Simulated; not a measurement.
# Molecular dynamics of C2H4AlClO (part 1 of 6)

System: C2H4AlClO.
Method: RKS PBE0-D4/STO-3G.

It belongs to a series of runs on one base structure; here: dynamics from the start. Figures and captions count atoms from 1; the log counts them from 0 in places.

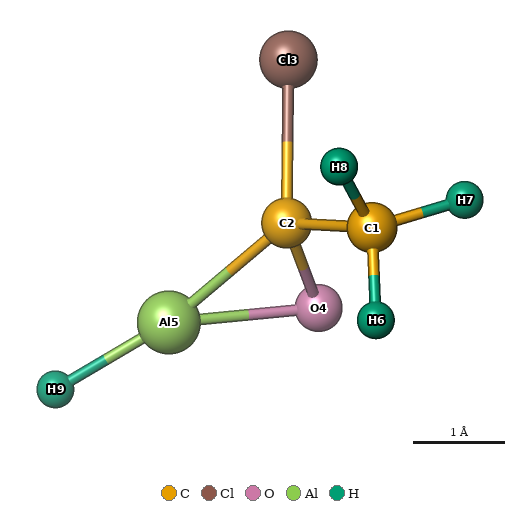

The starting structure (ball-and-stick view, seen at a tilt; atoms are numbered from 1 in the order of the input). Sticks mark near contacts.

Input:
```yaml
crystal:
  periodic: [false, false, false]
  atoms:
    - { symbol: C, position_ang: [-0.26294, -1.120509, -0.571521] }
    - { symbol: C, position_ang: [0.359631, 0.115257, 0.107802] }
    - { symbol: Cl, position_ang: [2.202947, -0.285478, 0.359145] }
    - { symbol: O, position_ang: [0.194113, 1.387016, -0.640604] }
    - { symbol: Al, position_ang: [-0.295378, 1.584943, 0.984481] }
    - { symbol: H, position_ang: [-1.334142, -0.952457, -0.75521] }
    - { symbol: H, position_ang: [0.223044, -1.330966, -1.534989] }
    - { symbol: H, position_ang: [-0.154185, -2.00415, 0.071002] }
    - { symbol: H, position_ang: [-0.844689, 2.560144, 1.962795] }
basis:
  gaussian: { orbitals: STO-3G }
hamiltonian:
  xc: pbe0
  dispersion: d4
md:
  timestep: 0.5
  n_steps: 266
  ensemble: nvt_nose_hoover
  temperature: 1000.0
  initial_velocities: maxwell_boltzmann
  seed: 746734
  nose_hoover: { tau: 300.0, chain_length: 1 }
scf:
  lower_state_search: "off"
```

Launch command:
```bash
dft run input.yaml --threads 1 --pin off --max-ram 2048MiB --backend cpu --events-out ev --progress --plain --runs-dir out
```

The program's output:
```
Engine: dft, aarch64-unknown-linux-gnu
Functional definition: PBE0
  parameter a = 0.25
  parameter kappa = 0.804
  parameter beta = 0.06672455060314922
  exchange = (1 - a)*pbe_x(kappa = kappa, mu = beta*pi^2/3) + a*exact_x
  correlation = pbe_c(beta = beta)
these checks for a lower state are left out or cut short: stability, starts, cluster_reference, orbital_swaps, neighbouring_geometries, increment
516 factors; integrals over basis functions are off by at most 1.1e-5 eV
mean field evaluation 1: about -23021.3747 eV, gradient 3.0e1 eV
mean field evaluation 2: about -23009.5736 eV, gradient 7.6e1 eV
mean field evaluation 4: about -23024.8455 eV, gradient 2.9e0 eV
mean field evaluation 8: about -23024.8421 eV, gradient 2.1e-2 eV
mean field -23024.84213973 eV, -846.1473418366 hartree, gradient 8.4e-6 eV, S^2 0.000000; 0 other end points of the search recorded, 0 dependent functions left out
the calculation of the forces begins
reference -23024.84215670 eV, -846.1473424601 hartree; 27, 27 occupied and 10, 10 virtual orbitals, 516 factors
md step     0: t =     0.00 fs  T =  1000.0 K  F+E_penalty+E_count = -23025.01936616 eV  E_kin = 0.904820 eV  conserved = -23024.11454617 eV  (13 SCF iters)
these checks for a lower state are left out or cut short: stability, starts, cluster_reference, orbital_swaps, neighbouring_geometries, increment
516 factors; integrals over basis functions are off by at most 1.2e-5 eV
mean field evaluation 16: about -23024.8369 eV, gradient 9.1e-1 eV
mean field -23024.80819135 eV, -846.1460942566 hartree, gradient 3.4e-6 eV, S^2 0.000000; 0 other end points of the search recorded, 0 dependent functions left out
the calculation of the forces begins
reference -23024.80820830 eV, -846.1460948793 hartree; 27, 27 occupied and 10, 10 virtual orbitals, 516 factors
md step     1: t =     0.50 fs  T =   962.9 K  F+E_penalty+E_count = -23024.98548334 eV  E_kin = 0.871214 eV  conserved = -23024.11426937 eV  (19 SCF iters, 3 dispersion substeps)
[... from here on the SCF iterations and repeated set-up lines of each step are left out, up to the last step ...]
md step     2: t =     1.00 fs  T =   863.1 K  F+E_penalty+E_count = -23024.89311548 eV  E_kin = 0.780959 eV  conserved = -23024.11215634 eV  (19 SCF iters, 3 dispersion substeps)
md step     3: t =     1.50 fs  T =   738.1 K  F+E_penalty+E_count = -23024.77684676 eV  E_kin = 0.667888 eV  conserved = -23024.10895980 eV  (19 SCF iters, 3 dispersion substeps)
md step     4: t =     2.00 fs  T =   640.4 K  F+E_penalty+E_count = -23024.68610825 eV  E_kin = 0.579468 eV  conserved = -23024.10664300 eV  (19 SCF iters, 3 dispersion substeps)
md step     5: t =     2.50 fs  T =   606.8 K  F+E_penalty+E_count = -23024.65594369 eV  E_kin = 0.549081 eV  conserved = -23024.10686742 eV  (20 SCF iters, 3 dispersion substeps)
md step     6: t =     3.00 fs  T =   634.2 K  F+E_penalty+E_count = -23024.68315108 eV  E_kin = 0.573872 eV  conserved = -23024.10928765 eV  (20 SCF iters, 3 dispersion substeps)
md step     7: t =     3.50 fs  T =   684.3 K  F+E_penalty+E_count = -23024.73110106 eV  E_kin = 0.619146 eV  conserved = -23024.11196895 eV  (20 SCF iters, 3 dispersion substeps)
md step     8: t =     4.00 fs  T =   712.1 K  F+E_penalty+E_count = -23024.75764671 eV  E_kin = 0.644364 eV  conserved = -23024.11330362 eV  (20 SCF iters, 3 dispersion substeps)
md step     9: t =     4.50 fs  T =   692.6 K  F+E_penalty+E_count = -23024.73967444 eV  E_kin = 0.626716 eV  conserved = -23024.11298617 eV  (20 SCF iters, 3 dispersion substeps)
md step    10: t =     5.00 fs  T =   627.4 K  F+E_penalty+E_count = -23024.67924322 eV  E_kin = 0.567679 eV  conserved = -23024.11160027 eV  (21 SCF iters, 3 dispersion substeps)
md step    11: t =     5.50 fs  T =   537.1 K  F+E_penalty+E_count = -23024.59581978 eV  E_kin = 0.485963 eV  conserved = -23024.10990092 eV  (21 SCF iters, 3 dispersion substeps)
md step    12: t =     6.00 fs  T =   449.3 K  F+E_penalty+E_count = -23024.51489712 eV  E_kin = 0.406509 eV  conserved = -23024.10844127 eV  (21 SCF iters, 3 dispersion substeps)
md step    13: t =     6.50 fs  T =   388.6 K  F+E_penalty+E_count = -23024.45907167 eV  E_kin = 0.351613 eV  conserved = -23024.10751936 eV  (21 SCF iters, 3 dispersion substeps)
md step    14: t =     7.00 fs  T =   371.0 K  F+E_penalty+E_count = -23024.44289155 eV  E_kin = 0.335709 eV  conserved = -23024.10725240 eV  (21 SCF iters, 3 dispersion substeps)
md step    15: t =     7.50 fs  T =   401.3 K  F+E_penalty+E_count = -23024.47064106 eV  E_kin = 0.363066 eV  conserved = -23024.10765410 eV  (21 SCF iters, 3 dispersion substeps)
md step    16: t =     8.00 fs  T =   472.3 K  F+E_penalty+E_count = -23024.53597001 eV  E_kin = 0.427387 eV  conserved = -23024.10867444 eV  (21 SCF iters, 3 dispersion substeps)
md step    17: t =     8.50 fs  T =   566.6 K  F+E_penalty+E_count = -23024.62277782 eV  E_kin = 0.512697 eV  conserved = -23024.11018833 eV  (21 SCF iters, 3 dispersion substeps)
md step    18: t =     9.00 fs  T =   658.4 K  F+E_penalty+E_count = -23024.70750304 eV  E_kin = 0.595696 eV  conserved = -23024.11193593 eV  (21 SCF iters, 3 dispersion substeps)
md step    19: t =     9.50 fs  T =   718.8 K  F+E_penalty+E_count = -23024.76364561 eV  E_kin = 0.650351 eV  conserved = -23024.11344688 eV  (21 SCF iters, 3 dispersion substeps)
md step    20: t =    10.00 fs  T =   724.6 K  F+E_penalty+E_count = -23024.76946662 eV  E_kin = 0.655605 eV  conserved = -23024.11404108 eV  (20 SCF iters, 3 dispersion substeps)
md step    21: t =    10.50 fs  T =   669.2 K  F+E_penalty+E_count = -23024.71840525 eV  E_kin = 0.605521 eV  conserved = -23024.11308983 eV  (20 SCF iters, 3 dispersion substeps)
md step    22: t =    11.00 fs  T =   571.8 K  F+E_penalty+E_count = -23024.62780333 eV  E_kin = 0.517400 eV  conserved = -23024.11063313 eV  (20 SCF iters, 3 dispersion substeps)
md step    23: t =    11.50 fs  T =   474.4 K  F+E_penalty+E_count = -23024.53687355 eV  E_kin = 0.429212 eV  conserved = -23024.10791383 eV  (20 SCF iters, 3 dispersion substeps)
md step    24: t =    12.00 fs  T =   420.8 K  F+E_penalty+E_count = -23024.48726920 eV  E_kin = 0.380722 eV  conserved = -23024.10681950 eV  (20 SCF iters, 3 dispersion substeps)
md step    25: t =    12.50 fs  T =   428.4 K  F+E_penalty+E_count = -23024.49552453 eV  E_kin = 0.387658 eV  conserved = -23024.10815831 eV  (20 SCF iters, 3 dispersion substeps)
md step    26: t =    13.00 fs  T =   476.4 K  F+E_penalty+E_count = -23024.54154903 eV  E_kin = 0.431084 eV  conserved = -23024.11077978 eV  (20 SCF iters, 3 dispersion substeps)
md step    27: t =    13.50 fs  T =   522.3 K  F+E_penalty+E_count = -23024.58503963 eV  E_kin = 0.472572 eV  conserved = -23024.11280888 eV  (20 SCF iters, 3 dispersion substeps)
md step    28: t =    14.00 fs  T =   530.7 K  F+E_penalty+E_count = -23024.59308073 eV  E_kin = 0.480187 eV  conserved = -23024.11326399 eV  (20 SCF iters, 3 dispersion substeps)
md step    29: t =    14.50 fs  T =   490.7 K  F+E_penalty+E_count = -23024.55590920 eV  E_kin = 0.443974 eV  conserved = -23024.11233424 eV  (21 SCF iters, 3 dispersion substeps)
md step    30: t =    15.00 fs  T =   414.6 K  F+E_penalty+E_count = -23024.48543607 eV  E_kin = 0.375122 eV  conserved = -23024.11074069 eV  (21 SCF iters, 3 dispersion substeps)
md step    31: t =    15.50 fs  T =   327.4 K  F+E_penalty+E_count = -23024.40493421 eV  E_kin = 0.296232 eV  conserved = -23024.10915221 eV  (21 SCF iters, 3 dispersion substeps)
md step    32: t =    16.00 fs  T =   255.5 K  F+E_penalty+E_count = -23024.33864586 eV  E_kin = 0.231139 eV  conserved = -23024.10797598 eV  (21 SCF iters, 3 dispersion substeps)
md step    33: t =    16.50 fs  T =   218.9 K  F+E_penalty+E_count = -23024.30499332 eV  E_kin = 0.198093 eV  conserved = -23024.10738635 eV  (21 SCF iters, 3 dispersion substeps)
md step    34: t =    17.00 fs  T =   228.2 K  F+E_penalty+E_count = -23024.31338585 eV  E_kin = 0.206471 eV  conserved = -23024.10741736 eV  (21 SCF iters, 3 dispersion substeps)
md step    35: t =    17.50 fs  T =   282.8 K  F+E_penalty+E_count = -23024.36337454 eV  E_kin = 0.255856 eV  conserved = -23024.10804081 eV  (21 SCF iters, 3 dispersion substeps)
md step    36: t =    18.00 fs  T =   371.8 K  F+E_penalty+E_count = -23024.44503707 eV  E_kin = 0.336398 eV  conserved = -23024.10918841 eV  (21 SCF iters, 3 dispersion substeps)
md step    37: t =    18.50 fs  T =   475.3 K  F+E_penalty+E_count = -23024.54022615 eV  E_kin = 0.430093 eV  conserved = -23024.11071837 eV  (21 SCF iters, 3 dispersion substeps)
md step    38: t =    19.00 fs  T =   567.5 K  F+E_penalty+E_count = -23024.62517581 eV  E_kin = 0.513473 eV  conserved = -23024.11233320 eV  (21 SCF iters, 3 dispersion substeps)
md step    39: t =    19.50 fs  T =   622.0 K  F+E_penalty+E_count = -23024.67558132 eV  E_kin = 0.562754 eV  conserved = -23024.11351141 eV  (21 SCF iters, 3 dispersion substeps)
md step    40: t =    20.00 fs  T =   621.2 K  F+E_penalty+E_count = -23024.67491151 eV  E_kin = 0.562070 eV  conserved = -23024.11358203 eV  (20 SCF iters, 3 dispersion substeps)
md step    41: t =    20.50 fs  T =   567.0 K  F+E_penalty+E_count = -23024.62434718 eV  E_kin = 0.513020 eV  conserved = -23024.11212321 eV  (20 SCF iters, 3 dispersion substeps)
md step    42: t =    21.00 fs  T =   485.6 K  F+E_penalty+E_count = -23024.54812544 eV  E_kin = 0.439374 eV  conserved = -23024.10959822 eV  (20 SCF iters, 3 dispersion substeps)
md step    43: t =    21.50 fs  T =   418.6 K  F+E_penalty+E_count = -23024.48539603 eV  E_kin = 0.378755 eV  conserved = -23024.10753226 eV  (19 SCF iters, 3 dispersion substeps)
md step    44: t =    22.00 fs  T =   398.8 K  F+E_penalty+E_count = -23024.46730859 eV  E_kin = 0.360803 eV  conserved = -23024.10743801 eV  (19 SCF iters, 3 dispersion substeps)
md step    45: t =    22.50 fs  T =   427.6 K  F+E_penalty+E_count = -23024.49524383 eV  E_kin = 0.386913 eV  conserved = -23024.10930606 eV  (20 SCF iters, 3 dispersion substeps)
md step    46: t =    23.00 fs  T =   475.6 K  F+E_penalty+E_count = -23024.54093361 eV  E_kin = 0.430327 eV  conserved = -23024.11163072 eV  (20 SCF iters, 3 dispersion substeps)
md step    47: t =    23.50 fs  T =   504.3 K  F+E_penalty+E_count = -23024.56815816 eV  E_kin = 0.456319 eV  conserved = -23024.11291678 eV  (21 SCF iters, 3 dispersion substeps)
md step    48: t =    24.00 fs  T =   490.4 K  F+E_penalty+E_count = -23024.55526689 eV  E_kin = 0.443681 eV  conserved = -23024.11271871 eV  (21 SCF iters, 3 dispersion substeps)
md step    49: t =    24.50 fs  T =   434.0 K  F+E_penalty+E_count = -23024.50301130 eV  E_kin = 0.392719 eV  conserved = -23024.11147856 eV  (21 SCF iters, 3 dispersion substeps)
md step    50: t =    25.00 fs  T =   353.8 K  F+E_penalty+E_count = -23024.42882018 eV  E_kin = 0.320143 eV  conserved = -23024.10990978 eV  (21 SCF iters, 3 dispersion substeps)
md step    51: t =    25.50 fs  T =   275.0 K  F+E_penalty+E_count = -23024.35617617 eV  E_kin = 0.248871 eV  conserved = -23024.10857596 eV  (21 SCF iters, 3 dispersion substeps)
md step    52: t =    26.00 fs  T =   220.2 K  F+E_penalty+E_count = -23024.30568962 eV  E_kin = 0.199226 eV  conserved = -23024.10776535 eV  (21 SCF iters, 3 dispersion substeps)
md step    53: t =    26.50 fs  T =   203.3 K  F+E_penalty+E_count = -23024.29018482 eV  E_kin = 0.183970 eV  conserved = -23024.10754309 eV  (14 SCF iters, 3 dispersion substeps)
md step    54: t =    27.00 fs  T =   228.5 K  F+E_penalty+E_count = -23024.31329105 eV  E_kin = 0.206788 eV  conserved = -23024.10786059 eV  (13 SCF iters, 3 dispersion substeps)
md step    55: t =    27.50 fs  T =   290.4 K  F+E_penalty+E_count = -23024.37001037 eV  E_kin = 0.262766 eV  conserved = -23024.10863710 eV  (21 SCF iters, 3 dispersion substeps)
md step    56: t =    28.00 fs  T =   375.4 K  F+E_penalty+E_count = -23024.44803496 eV  E_kin = 0.339701 eV  conserved = -23024.10977282 eV  (20 SCF iters, 3 dispersion substeps)
md step    57: t =    28.50 fs  T =   464.2 K  F+E_penalty+E_count = -23024.52958031 eV  E_kin = 0.419984 eV  conserved = -23024.11109561 eV  (20 SCF iters, 3 dispersion substeps)
md step    58: t =    29.00 fs  T =   534.7 K  F+E_penalty+E_count = -23024.59448639 eV  E_kin = 0.483783 eV  conserved = -23024.11227517 eV  (19 SCF iters, 3 dispersion substeps)
md step    59: t =    29.50 fs  T =   568.6 K  F+E_penalty+E_count = -23024.62566997 eV  E_kin = 0.514517 eV  conserved = -23024.11280591 eV  (19 SCF iters, 3 dispersion substeps)
md step    60: t =    30.00 fs  T =   559.7 K  F+E_penalty+E_count = -23024.61686460 eV  E_kin = 0.506402 eV  conserved = -23024.11220067 eV  (19 SCF iters, 3 dispersion substeps)
md step    61: t =    30.50 fs  T =   520.3 K  F+E_penalty+E_count = -23024.57939451 eV  E_kin = 0.470749 eV  conserved = -23024.11046542 eV  (19 SCF iters, 3 dispersion substeps)
md step    62: t =    31.00 fs  T =   480.1 K  F+E_penalty+E_count = -23024.54099175 eV  E_kin = 0.434364 eV  conserved = -23024.10852565 eV  (19 SCF iters, 3 dispersion substeps)
md step    63: t =    31.50 fs  T =   470.2 K  F+E_penalty+E_count = -23024.53130011 eV  E_kin = 0.425446 eV  conserved = -23024.10782666 eV  (19 SCF iters, 3 dispersion substeps)
md step    64: t =    32.00 fs  T =   501.6 K  F+E_penalty+E_count = -23024.56077917 eV  E_kin = 0.453818 eV  conserved = -23024.10901137 eV  (19 SCF iters, 3 dispersion substeps)
md step    65: t =    32.50 fs  T =   555.5 K  F+E_penalty+E_count = -23024.61164529 eV  E_kin = 0.502607 eV  conserved = -23024.11117410 eV  (19 SCF iters, 3 dispersion substeps)
md step    66: t =    33.00 fs  T =   597.2 K  F+E_penalty+E_count = -23024.65090659 eV  E_kin = 0.540366 eV  conserved = -23024.11277176 eV  (19 SCF iters, 3 dispersion substeps)
md step    67: t =    33.50 fs  T =   599.4 K  F+E_penalty+E_count = -23024.65299673 eV  E_kin = 0.542352 eV  conserved = -23024.11297604 eV  (19 SCF iters, 3 dispersion substeps)
md step    68: t =    34.00 fs  T =   556.2 K  F+E_penalty+E_count = -23024.61286197 eV  E_kin = 0.503300 eV  conserved = -23024.11198998 eV  (19 SCF iters, 3 dispersion substeps)
md step    69: t =    34.50 fs  T =   481.8 K  F+E_penalty+E_count = -23024.54394257 eV  E_kin = 0.435946 eV  conserved = -23024.11051412 eV  (21 SCF iters, 3 dispersion substeps)
md step    70: t =    35.00 fs  T =   399.5 K  F+E_penalty+E_count = -23024.46808462 eV  E_kin = 0.361505 eV  conserved = -23024.10917370 eV  (21 SCF iters, 3 dispersion substeps)
md step    71: t =    35.50 fs  T =   331.8 K  F+E_penalty+E_count = -23024.40588776 eV  E_kin = 0.300264 eV  conserved = -23024.10828240 eV  (21 SCF iters, 3 dispersion substeps)
md step    72: t =    36.00 fs  T =   294.2 K  F+E_penalty+E_count = -23024.37142044 eV  E_kin = 0.266240 eV  conserved = -23024.10789536 eV  (21 SCF iters, 3 dispersion substeps)
md step    73: t =    36.50 fs  T =   293.7 K  F+E_penalty+E_count = -23024.37090618 eV  E_kin = 0.265715 eV  conserved = -23024.10796006 eV  (21 SCF iters, 3 dispersion substeps)
md step    74: t =    37.00 fs  T =   329.0 K  F+E_penalty+E_count = -23024.40327036 eV  E_kin = 0.297668 eV  conserved = -23024.10842912 eV  (21 SCF iters, 3 dispersion substeps)
md step    75: t =    37.50 fs  T =   391.8 K  F+E_penalty+E_count = -23024.46090555 eV  E_kin = 0.354533 eV  conserved = -23024.10926811 eV  (21 SCF iters, 3 dispersion substeps)
md step    76: t =    38.00 fs  T =   467.5 K  F+E_penalty+E_count = -23024.53043754 eV  E_kin = 0.423025 eV  conserved = -23024.11039120 eV  (21 SCF iters, 3 dispersion substeps)
md step    77: t =    38.50 fs  T =   537.0 K  F+E_penalty+E_count = -23024.59441765 eV  E_kin = 0.485928 eV  conserved = -23024.11156679 eV  (20 SCF iters, 3 dispersion substeps)
md step    78: t =    39.00 fs  T =   581.4 K  F+E_penalty+E_count = -23024.63524390 eV  E_kin = 0.526063 eV  conserved = -23024.11236948 eV  (20 SCF iters, 3 dispersion substeps)
md step    79: t =    39.50 fs  T =   588.9 K  F+E_penalty+E_count = -23024.64179558 eV  E_kin = 0.532811 eV  conserved = -23024.11229032 eV  (20 SCF iters, 3 dispersion substeps)
md step    80: t =    40.00 fs  T =   562.7 K  F+E_penalty+E_count = -23024.61680620 eV  E_kin = 0.509126 eV  conserved = -23024.11110218 eV  (20 SCF iters, 3 dispersion substeps)
md step    81: t =    40.50 fs  T =   523.5 K  F+E_penalty+E_count = -23024.57946177 eV  E_kin = 0.473681 eV  conserved = -23024.10931408 eV  (20 SCF iters, 3 dispersion substeps)
md step    82: t =    41.00 fs  T =   500.1 K  F+E_penalty+E_count = -23024.55702428 eV  E_kin = 0.452519 eV  conserved = -23024.10814493 eV  (20 SCF iters, 3 dispersion substeps)
md step    83: t =    41.50 fs  T =   510.6 K  F+E_penalty+E_count = -23024.56681118 eV  E_kin = 0.461977 eV  conserved = -23024.10858005 eV  (20 SCF iters, 3 dispersion substeps)
md step    84: t =    42.00 fs  T =   547.9 K  F+E_penalty+E_count = -23024.60220174 eV  E_kin = 0.495717 eV  conserved = -23024.11034311 eV  (20 SCF iters, 3 dispersion substeps)
md step    85: t =    42.50 fs  T =   584.2 K  F+E_penalty+E_count = -23024.63672247 eV  E_kin = 0.528579 eV  conserved = -23024.11212283 eV  (20 SCF iters, 3 dispersion substeps)
md step    86: t =    43.00 fs  T =   590.6 K  F+E_penalty+E_count = -23024.64302544 eV  E_kin = 0.534342 eV  conserved = -23024.11278997 eV  (20 SCF iters, 3 dispersion substeps)
md step    87: t =    43.50 fs  T =   554.7 K  F+E_penalty+E_count = -23024.60981605 eV  E_kin = 0.501884 eV  conserved = -23024.11216424 eV  (20 SCF iters, 3 dispersion substeps)
md step    88: t =    44.00 fs  T =   485.0 K  F+E_penalty+E_count = -23024.54529653 eV  E_kin = 0.438827 eV  conserved = -23024.11081691 eV  (20 SCF iters, 3 dispersion substeps)
```

Cost: the PBE0-D4/STO-3G dynamics run behind this (9 atoms in its input) needed 6.8 min on one thread of Arm Neoverse V1, with a peak memory of 0.089 GiB. The host was shared, and the program was a development build.
